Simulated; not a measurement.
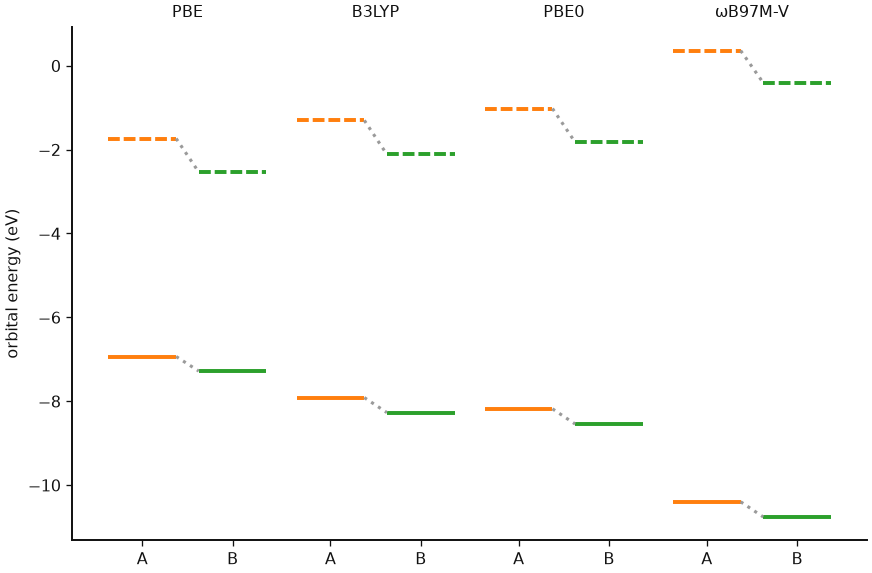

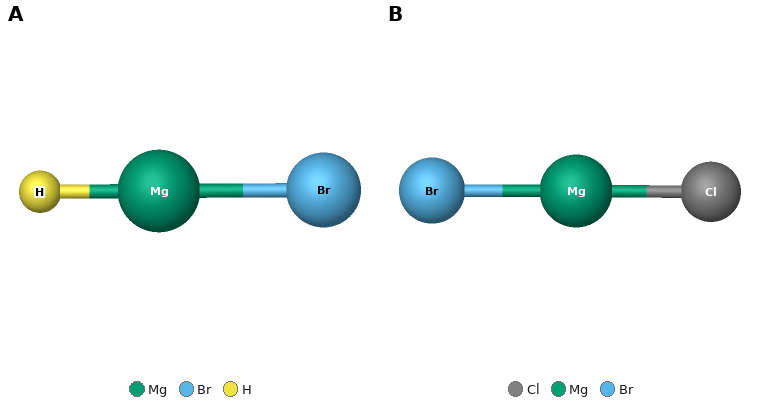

One change: A, MgHBr (SMILES [MgH][Br]), becomes B, MgBrCl (SMILES [Cl][Mg][Br]). H on Mg is replaced by Cl. HOMO (solid) and LUMO (dashed) computed in def2-TZVPP at PBE0-D4/def2-TZVP geometries, both minima by their frequencies, gas phase. Empty levels above zero depend strongly on the basis.

### What does the change do to HOMO and LUMO?

PBE: the HOMO falls by 0.35 eV, the LUMO falls by 0.80 eV, and the separation goes from 5.20 to 4.74 eV. B3LYP: the HOMO falls by 0.36 eV, the LUMO falls by 0.81 eV, and the separation goes from 6.61 to 6.16 eV. PBE0: the HOMO falls by 0.36 eV, the LUMO falls by 0.80 eV, and the separation goes from 7.16 to 6.72 eV. ωB97M-V: the HOMO falls by 0.36 eV, the LUMO falls by 0.77 eV, and the separation goes from 10.76 to 10.35 eV.

### Do the functionals agree on the effect?

They agree on the direction for both levels; the HOMO shift lies between −0.36 and −0.35 eV and the LUMO shift between −0.81 and −0.77 eV, while the separations themselves differ by up to 5.6 eV between functionals.
